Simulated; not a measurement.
# Stack of honeycomb ZnO under 2H-WS2, shifted by two thirds of the diagonal in a perpendicular field, part 2 of 2

What dipole does a perpendicular field induce in the stack of honeycomb ZnO under 2H-WS2, shifted by two thirds of the diagonal, and does the gap follow? A positive field points along +c.

Plane-wave DFT, PBE-D3(BJ), built-in PAW.

So far. Step 2 (Relaxation): The lattice constant a goes from 3.235 to 3.212 Å.

## 3. Atoms held, field 0, start network

A sawtooth potential applies the field, turning back in the middle of the vacuum. With the dipole correction the typed value is the field outside the slab. The induced dipole is small, so the SCF threshold is tight.

The cell differs from the one that the last finished run ended in (c 43.826 → 24.096 Å).

input.yaml

```yaml
crystal:
  lattice:
    - [3.2116763032, 0.0, 0.0]
    - [-1.6058381516, 2.7813932673, 0.0]
    - [0.0, 0.0, 24.0960306044]
  atoms:
    - { symbol: O, position: [0.6666666667, 0.3333333333, 0.3735055017] }
    - { symbol: Zn, position: [0.3333333333, 0.6666666667, 0.3751981529] }
    - { symbol: S, position: [0.0, 0.0, 0.4972591643] }
    - { symbol: W, position: [0.6666666667, 0.3333333333, 0.5618519503] }
    - { symbol: S, position: [0.0, 0.0, 0.6264944983] }
kpoints:
  mp_grid: { grid: [18, 18, 1] }
  band_path:
    path: [[0, 0, 0], [0.5, 0, 0], [0.33333333, 0.33333333, 0], [0, 0, 0]]
    npoints: 16
hamiltonian:
  xc: pbe
  dispersion: d3bj
scf:
  occupations: { method: fermi_dirac, width: 0.02585 }
  convergence: { dr2_threshold: 1.0e-10 }
efield:
  axis: 3
  dipole_correction: true
  ramp_position: 0.97
  ramp_width: 0.06
  amplitude: 0
output:
  dos: { projected: true, e_range: [-6, 5] }
  write_potential: true
  write_density: true
  volumetric_format: npy
  elf: true
```

Started as:

```
dft run input.yaml --threads 2 --pin off --max-ram 4096MiB --backend cpu --events-out ev --progress --plain --runs-dir out
```

Numbers of over 12 decimals in the logs are rounded to 6 here.

The log of the run:

```text
[...]
Crystal: 5 atoms, lattice volume = 215.248 Å³
Basis set: ecut = 420 eV, 4269 PW (Γ)
Bands: 27, of which v1, the nominal top of the filled ones, is band 22 counted from 1 (21 counted from 0)
Symmetry: 6 space group operations
[...]
k-points: 37 of 324 (time reversal used)
[...]
SCF iter   1: F=—  HF=-16079.105151 eV  |F-HF|=—  |Δ(HF+E_count)|=         —  Δρ=3.23e-3  dr2=3.76e-2  ethr=1.77e-3  p=-0.037 e·Å  D=-3.08e-2 V/Å  ΔV_dip=0.74 eV  dr2_dipole=1.06e-2  V_vac-E_F(+/−)=5.11/4.37 eV  ⟨swp⟩=10.1  Hψ=5771  notcnv=0
efield: sawtooth ramp at fractional position 0.9700 (set: `efield.ramp_position`, or a place that a band, a saddle search or an elastic batch's reference lends), width 0.0600; the density the first Hamiltonian is built on has a dipole p = -0.037 e·Å; the dipole correction subtracts the counter field D = -3.08e-2 V/Å, which shifts the + side's vacuum level by +0.74 eV against the − side's; the planar-averaged density in the ramp window peaks in size at 1.8e-5 e/Å³
[...]
SCF iter   2: F=—  HF=-16079.127093 eV  |F-HF|=—  |Δ(HF+E_count)|=   2.19e-2  Δρ=3.64e-3  dr2=2.00e-1  ethr=8.54e-5  p=0.043 e·Å  D=3.60e-2 V/Å  ΔV_dip=-0.87 eV  dr2_dipole=5.81e-2  V_vac-E_F(+/−)=4.03/4.90 eV  ⟨swp⟩=3.6  Hψ=2211  notcnv=0  defer=37
[...]
SCF iter  13: F=-16079.105099 eV  HF=-16079.105099 eV  |F-HF|=2.73e-11  |Δ(HF+E_count)|=  1.33e-10  Δρ=1.02e-7  dr2=2.33e-11  ethr=1.00e-12  p=0.007 e·Å  D=5.63e-3 V/Å  ΔV_dip=-0.14 eV  dr2_dipole=1.84e-12  V_vac-E_F(+/−)=4.51/4.65 eV  ⟨swp⟩=8.5  Hψ=3606  notcnv=0
SCF 1 converged in 13 iterations: F = -16079.105099 eV  dr2 = 2.33e-11
[...]
NSCF: frozen V_eff on 49 k-points
efield: sawtooth ramp at fractional position 0.9700 (kept from the solve that this one continues, or follows in the run), width 0.0600; the density the first Hamiltonian is built on has a dipole p = 0.007 e·Å; the dipole correction subtracts the counter field D = 5.63e-3 V/Å, which shifts the + side's vacuum level by -0.14 eV against the − side's; the planar-averaged density in the ramp window peaks in size at 2.3e-6 e/Å³
[...]
SCF converged after 13 iterations
Free energy (F): -16079.105099 eV
[...]
Internal energy: -16079.105099 eV  (E = F + TS)
E sigma→0 (E₀):  -16079.105099 eV
Fermi energy:    0.976023 eV
Dipole field:    D = 0.005632 V/Å  (p = 0.006699 e·Å, saw-weighted, corrected)
Work function:   Φ+ = 4.5123 eV   Φ− = 4.6480 eV
Levels:          The Fermi level and band energies are counted from a zero that moves with the ramp; work functions are not
[...]
--- Band table (eV; the first three rows and the last of 37) ---
  k-point 0: bands = [... 18 lower, -1.7112, -0.1574, 0.5348, 0.5348, 2.5339, 2.5339, 2.7262, 2.7262, ... 1 higher]
  k-point 1: bands = [... 18 lower, -1.5658, -0.2032, 0.3788, 0.4757, 2.4559, 2.5532, 2.6291, 2.6818, ... 1 higher]
  k-point 2: bands = [... 18 lower, -1.4282, -0.3707, 0.0087, 0.3063, 2.2870, 2.4067, 2.5581, 2.8898, ... 1 higher]
  k-point 36: bands = [... 18 lower, -3.3401, -2.5085, -0.4136, -0.2947, 1.4103, 3.0147, 3.6980, 5.1008, ... 1 higher]
```

Run time: 40 s. Hardware: 2 threads of Arm Neoverse N1, shared host; peak memory 0.54 GiB.

In the SCF lines HF is the Harris–Foulkes energy and dr2 the Hartree energy of the density residual, in eV; the loop may stop once dr2 is under the threshold and the program's other checks hold. Hψ counts applications of the Hamiltonian.

Numbers from this step:

| Quantity | Value |
| --- | --- |
| dipole along the normal | 0.006699 e·Å |
| gap along the path | 0.8756 eV |
| smallest direct gap along the path | 1.705 eV |
| step between the vacuum levels | -0.1357 eV |
| ionisation energy, upper face | 4.954 eV |
| electron affinity, upper face | 4.078 eV |
| ionisation energy, lower face | 5.089 eV |
| gap, the smaller of path and mesh | 0.8756 eV |

Running mean over a fixed 2.5 Å (it still follows the layers) of the planar mean; the ramp of the sawtooth is left out. Table of electron's electrostatic potential energy less the Fermi level by z:

```tsv
z (Å)	electron's electrostatic potential energy less the Fermi level (eV)
4	4.65
6	4.62
8	-1.63
10	-2.73
12	-6.47
14	-12.1
16	-1.06
18	4.48
20	4.51
```

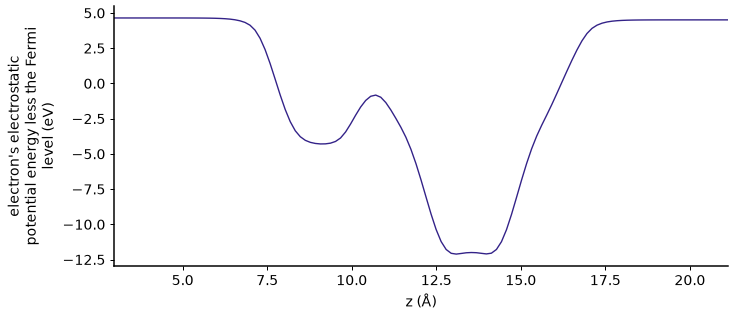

Electron's electrostatic potential energy less the Fermi level against z.

The density of states has structure finer than the step of the table below, so its rows give means over 0.5 eV, whole bins alone (the curve runs from -6 to 1.44 eV). Peaks (eV: height): -5.97: 16.8, -5.70: 12.4, -5.56: 32.7, -5.39: 40.4, -5.23: 19.5, -4.68: 20.6, 1.39: 10.7.

The density of states by energy, zero at the Fermi level of the run, which the smearing sets inside the gap; means over each step:

```tsv
energy (eV)	density of states (states/eV a cell)
-5.5	10.0
-5.0	4.07
-4.5	5.33
-4.0	3.09
-3.5	3.57
-3.0	4.72
-2.5	3.02
-2.0	4.62
-1.5	3.50
-1.0	0.754
-0.5	0.315
0.0	0
0.5	0.157
1.0	2.78
```

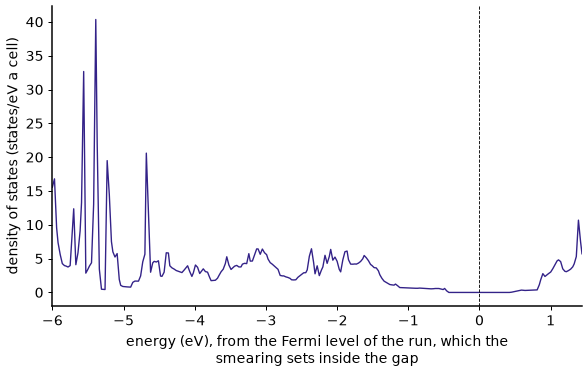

Density of states, plotted against energy.

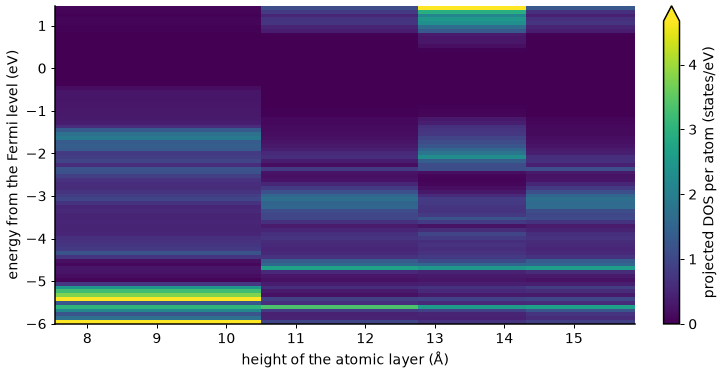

Projected DOS per atom over height of the atomic layer and energy from the Fermi level. Layers: ZnO S W S from below.

The electronic bands at the labelled points (eV, zero at the Fermi level of the run, which the smearing sets inside the gap):

```tsv
point	band 19	band 20	band 21	band 22	band 23	band 24	band 25	band 26
Γ	-2.69	-1.13	-0.44	-0.44	1.56	1.56	1.75	1.75
M	-2.64	-2.47	-2.15	-1.60	1.47	1.93	2.77	3.42
K	-4.32	-3.48	-1.39	-1.27	0.43	2.04	2.72	4.12
Γ	-2.69	-1.13	-0.44	-0.44	1.56	1.56	1.75	1.75
```

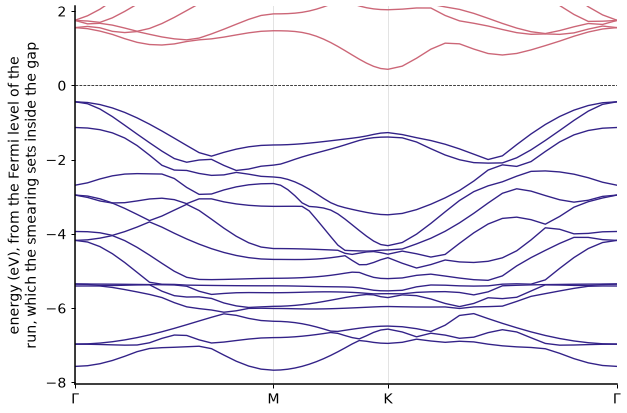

Electronic bands along the path; lines of filled and empty bands in two colours.

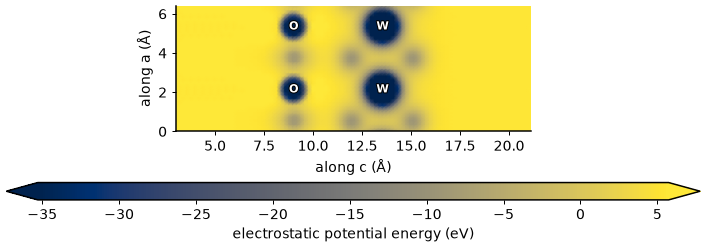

Electrostatic potential energy in the ca plane at fractional y = 0.333, with atoms of O and W within 0.2 Å of it. With pseudopotentials it is smooth inside the atoms' cores, unlike the true potential. The far vacuum is left out of the map.

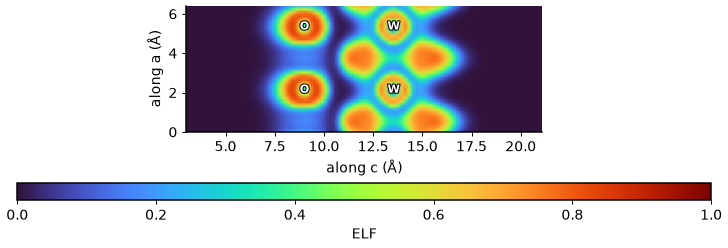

ELF in the ca plane at fractional y = 0.333, with atoms of O and W within 0.2 Å of it. It is the smooth field of the valence electrons, not physical close to the nuclei. The far vacuum is left out of the map.

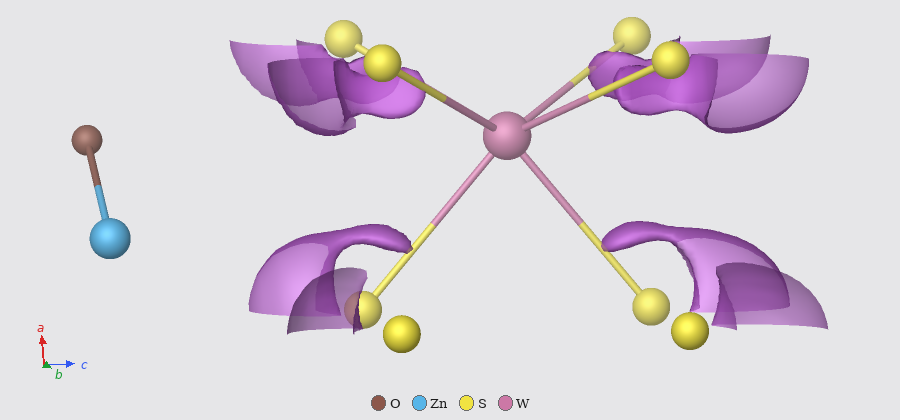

Surface of ELF = 0.85. Bonds to atoms that aren't drawn are left out.

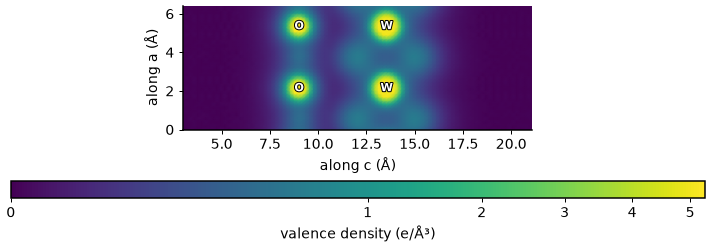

Valence density in the ca plane at fractional y = 0.333, with atoms of O and W within 0.2 Å of it. It is the smooth field of the valence electrons, not physical close to the nuclei. The colour scale is stretched toward low values. The far vacuum is left out of the map.

The gap is 0.88 eV, with the valence edge 4.95 eV and the conduction edge 4.08 eV under the upper vacuum level. Spin-orbit coupling, left out in this run, matters for the bands of elements this heavy.

## 4. Single point, field 0.1 V/Å

Edit input.yaml of step 3 so:

```diff
@@ -25,7 +25,6 @@
   dipole_correction: true
-  ramp_position: 0.97
-  ramp_width: 0.06
-  amplitude: 0
+  ramp_position: 0.9481
+  ramp_width: 0.0984
+  amplitude: 0.1
 output:
-  dos: { projected: true, e_range: [-6, 5] }
   write_potential: true
@@ -33,2 +32 @@
   volumetric_format: npy
-  elf: true
```

The log of the run:

```text
[...]
Crystal: 5 atoms, lattice volume = 215.248 Å³
Basis set: ecut = 420 eV, 4269 PW (Γ)
Bands: 27, of which v1, the nominal top of the filled ones, is band 22 counted from 1 (21 counted from 0)
Symmetry: 6 space group operations
[...]
k-points: 37 of 324 (time reversal used)
[...]
k-point 0: bands = [... 18 lower, -1.7083, -0.1261, 0.4878, 0.4878, 2.5706, 2.5706, 2.6694, 2.7645, ... 1 higher]
  k-point 1: bands = [... 18 lower, -1.5495, -0.1747, 0.3355, 0.4287, 2.4779, 2.5854, 2.6641, 2.7219, ... 1 higher]
  k-point 2: bands = [... 18 lower, -1.4108, -0.3575, -0.0172, 0.2593, 2.3119, 2.4485, 2.5953, 2.9277, ... 1 higher]
  k-point 36: bands = [... 18 lower, -3.3861, -2.4758, -0.4611, -0.2577, 1.4474, 3.0493, 3.7358, 5.1385, ... 1 higher]
[key lines of the parts left out:]
SCF converged after 18 iterations
Free energy (F): -16079.107573 eV
Fermi energy:    0.971079 eV
Dipole field:    D = 0.035970 V/Å  (p = 0.042787 e·Å, saw-weighted, corrected)
```

Wall time 46 s (2 threads); peak memory 0.54 GiB.

The dipole is 0.0428 e·Å, 0.0361 e·Å from its value without field, and the gap 0.960 eV.

## 5. Single point, field -0.1 V/Å

Edit input.yaml of step 4 so:

```diff
@@ -27,3 +27,3 @@
   ramp_width: 0.0984
-  amplitude: 0.1
+  amplitude: -0.1
 output:
```

The log of the run:

```text
[...]
Crystal: 5 atoms, lattice volume = 215.248 Å³
Basis set: ecut = 420 eV, 4269 PW (Γ)
Bands: 27, of which v1, the nominal top of the filled ones, is band 22 counted from 1 (21 counted from 0)
Symmetry: 6 space group operations
[...]
k-points: 37 of 324 (time reversal used)
[...]
k-point 0: bands = [... 18 lower, -1.7136, -0.1894, 0.5797, 0.5797, 2.4957, 2.4957, 2.6869, 2.6869, ... 1 higher]
  k-point 1: bands = [... 18 lower, -1.5810, -0.2331, 0.4210, 0.5207, 2.4270, 2.5188, 2.5922, 2.6412, ... 1 higher]
  k-point 2: bands = [... 18 lower, -1.4450, -0.3900, 0.0384, 0.3512, 2.2581, 2.3647, 2.5196, 2.8509, ... 1 higher]
  k-point 36: bands = [... 18 lower, -3.2958, -2.5414, -0.3680, -0.3329, 1.3721, 2.9785, 3.6591, 5.0618, ... 1 higher]
[key lines of the parts left out:]
SCF converged after 18 iterations
Free energy (F): -16079.106234 eV
Fermi energy:    0.979395 eV
Dipole field:    D = -0.024732 V/Å  (p = -0.029419 e·Å, saw-weighted, corrected)
```

Run time: 46 s. Hardware: 2 threads; peak memory 0.54 GiB; 90 s of CPU time.

The dipole is -0.0294 e·Å, -0.0361 e·Å from its value without field, and the gap 0.792 eV.

## 6. Response, atoms held

This step: plane-wave DFT, PBE-D3(BJ), built-in PAW; response to a field along the normal, atoms held.

The dipoles give the slope, and the difference of two potentials shows where the field is screened.

Numbers from this step:

```
equivalent conductor thickness p/(ε₀AE) : 7.313 Å
distance between the outer atoms        : 6.096 Å
```

Table of dipole of the cell by applied field:

```tsv
applied field (V/Å)	dipole of the cell (e·Å)
-0.1000	-0.0294
0.0000	0.00670
0.1000	0.0428
```

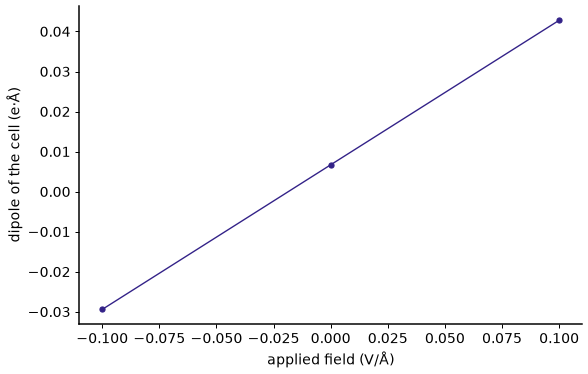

Dipole of the cell, plotted against applied field.

Local field over the applied field, running mean. From the potentials at -0.1 and 0.1 V/Å; running mean over 2.8 Å. The local field over applied field by z:

```tsv
z (Å)	local field over applied field
6	0.966
8	0.493
10	0.261
12	0.151
14	0.0559
16	0.466
18	0.958
20	0.999
```

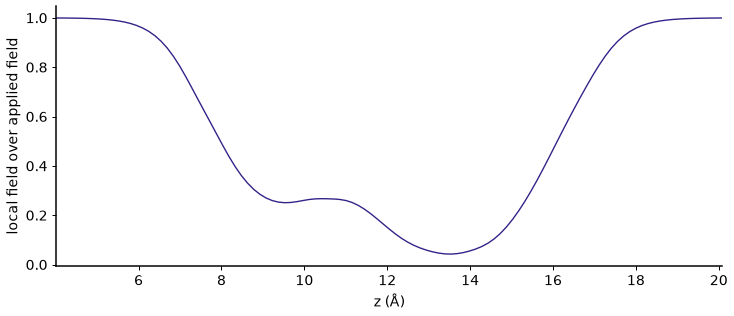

Local field over applied field, plotted against z.

The induced electron density oscillates, so the rows of the table below give means over windows of 2 Å about each position, cut where the curve ends. Its maxima inside the range that stand out by 2 % of the span (Å: e/Å³ per V/Å): 8.2: 0.00412, 9.2: 7.1e-4, 11.2: 0.00223, 14.1: 5.6e-4, 15.2: -9.2e-4. Its minima: 8.9: -3.6e-4, 9.8: -0.00279, 12.9: -3.6e-4, 14.9: -0.00108, 16.1: -0.00362.

Electrons, planar mean, per unit field. The induced electron density by z; means over each step:

```tsv
z (Å)	induced electron density (e/Å³ per V/Å)
6	2.4e-4
8	0.00221
10	-6.9e-4
12	9.0e-4
14	-1.3e-4
16	-0.00223
18	-3.0e-4
20	-6.5e-6
```

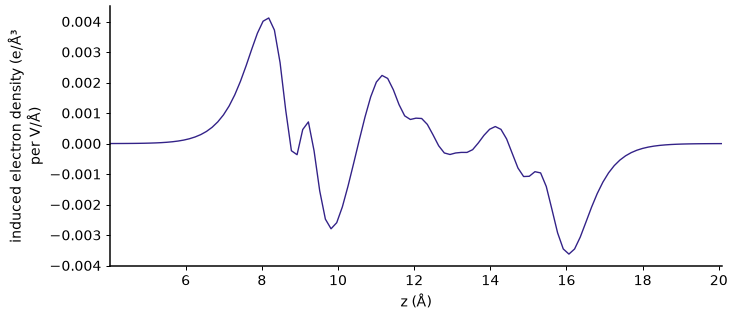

Induced electron density, plotted against z.

The smaller of the gaps on the path and on the k-mesh, counted as 0 under 0.03 eV. The gap by applied field:

```tsv
applied field (V/Å)	gap (eV)
-0.1000	0.792
0.0000	0.876
0.1000	0.960
```

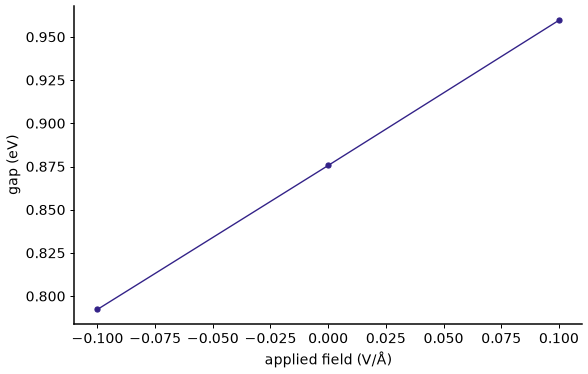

Gap, plotted against applied field.

By hand: between -0.1 and 0.1 V/Å the dipole changes by 0.07221 e·Å, a slope of 0.3610 e·Å²/V. A perfect conductor of thickness t has p = ε₀AEt, so t = 180.95 × 0.3610 / 8.933 = 7.31 Å (e/ε₀ = 180.95 V·Å, A in Å²).

The induced dipole is that of a conductor 7.31 Å thick.

## 7. Outcome

| Quantity | Value |
| --- | --- |
| gap without field | 0.876 eV |
| ionisation energy, upper face | 4.95 eV |
| electron affinity, upper face | 4.08 eV |
| step between the vacuum levels | -0.136 eV |
| equivalent conductor thickness, atoms held | 7.31 Å |

In words: The induced dipole equals that of a perfect conductor 7.31 Å thick, while the outer atoms lie 6.10 Å apart; an out-of-plane ε follows only once a thickness t is chosen, by 1 − 1/ε = 7.31 Å / t. The two faces differ: the vacuum level above lies 0.14 eV lower than the one below. The gap goes from 0.88 eV to 0.79 eV at -0.1 V/Å. With the field reversed the gap is 0.96 eV at 0.1 V/Å. Semilocal functionals give gaps that are too small, and excitons are not included. Spin-orbit coupling is left out, which matters for the bands of elements this heavy.

[Logs are printed without paths, hosts, clocks, repeated set-up lines and the standing remarks that a program may print on its own settings, such as how far it seeks lower states.]

[Hosts, paths, dates, database ids (printed as entryN), source tags and the programs' standing remarks are cut or masked in the printed files.]

[Maps of the electrostatic potential energy from the program leave out the sawtooth potential of an applied field or a dipole correction, so their vacuum need not be flat; planar profiles and work functions include it.]
